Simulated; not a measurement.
# States layer by layer in Ga₂S₂ under alpha-Ga₂S₃ ferroelectric layer

The density of states of Ga₂S₂ under alpha-Ga₂S₃ ferroelectric layer, projected onto the atoms of each layer (PBE-D3(BJ), 18 × 18 k-points in the plane). Symbols along the top name the layers, the dashed line is the valence edge. The brightest or darkest 1 % of values share one colour.

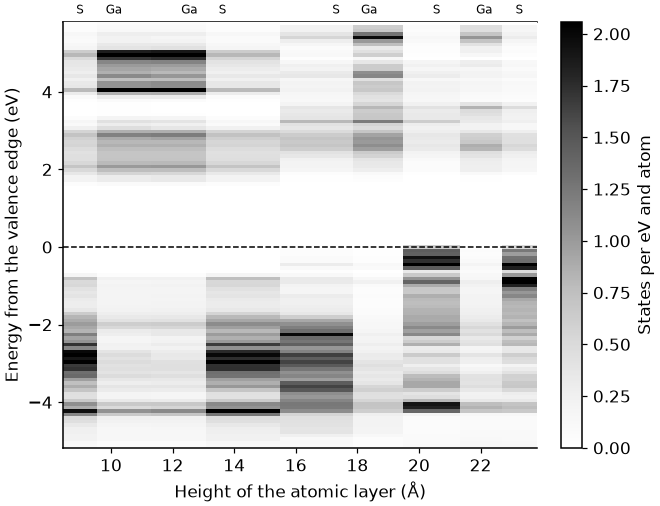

The lower sheet, Ga₂S₂, has hardly any states from −0.8 to 1.7 eV, the upper one, alpha-Ga₂S₃ ferroelectric layer, from 0.0 to 2.1 eV. Both edges of alpha-Ga₂S₃ ferroelectric layer lie higher, so electrons come to rest in Ga₂S₂ and holes in alpha-Ga₂S₃ ferroelectric layer: a staggered (type-II) alignment. Both sheets share one cell in the plane, so at least one of them is strained.

Unless a measurement is named, the values are calculated.

Measured cost: 36 s on 4 threads of Intel Xeon at 2.70GHz, shared host (SCF, bands and DOS, PBE-D3(BJ), Ga4S5, 9 atoms, k-mesh 18×18×1, cutoff 420 eV).
